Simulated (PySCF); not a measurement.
```xyz
6
charge 0, multiplicity 1
Al   -0.9128   -0.0963   -0.5753
H    -0.3656   -0.3057   -2.0463
H    -1.7936    1.1383   -0.1193
N    -0.5150   -1.3194    0.6352
H     0.0353   -2.1448    0.4607
H    -0.8067   -1.2926    1.5989
```

Work out the structure from the coordinates.

The molecule is AlH4N. This geometry has C2v symmetry. All atoms lie on one plane. Coordination: 1 Al trigonal planar; 1 N trigonal planar.

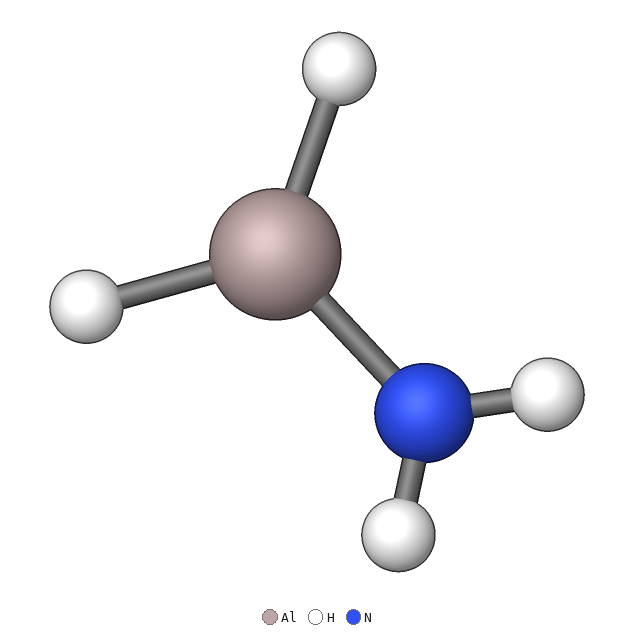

(Drawn from a calculation with PySCF.)

Time and hardware: the PBE-D4/def2-TZVPP run behind this (6 atoms in its input) needed 3.7 s of wall time on 4 threads of Arm Neoverse V1. The host was shared with other jobs, which can slow a run.
